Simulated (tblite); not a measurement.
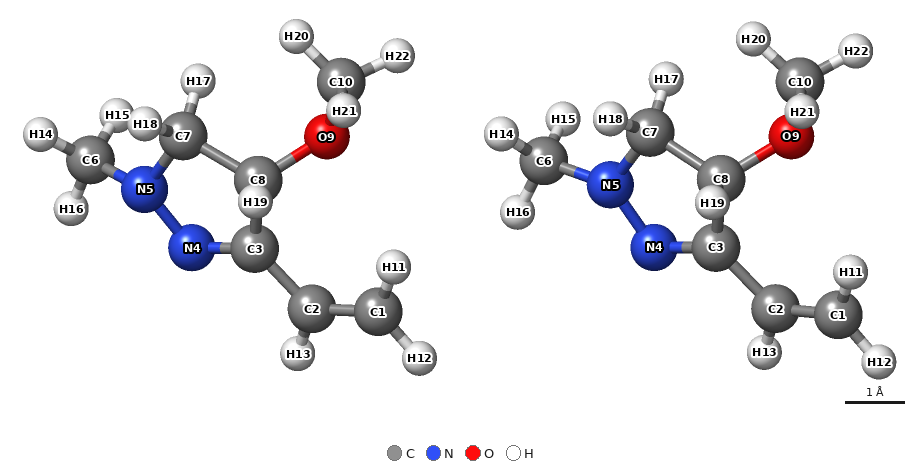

Two geometries of C7H12N2O, drawn at one scale. One is the start of a relaxation, the other its converged end. The picture is a ball-and-stick view, seen at a tilt.

Method: tblite, GFN2-xTB geometry optimisation, gas phase. 

> Which one is relaxed?

The left one is the relaxed one. After 74 geometry steps the energy has fallen by 0.189 eV. H16 moves most after the best rigid fit: 0.31 Å. Largest moves by element: H 0.31 Å, C 0.19 Å, N 0.18 Å, O 0.08 Å. Among the contacts that change: C2–C3 1.467 → 1.433 Å, N4–N5 1.358 → 1.336 Å, O9–C10 1.425 → 1.404 Å, C3–N4 1.303 → 1.286 Å. Bond angles that change, for instance: C3–N4–N5 107.5° → 111.6°, N4–N5–C6 121.3° → 118.1°, N5–C6–H15 109.1° → 112.1°. The run took 0.61 s on 1 thread of Arm Neoverse V1 (shared host).
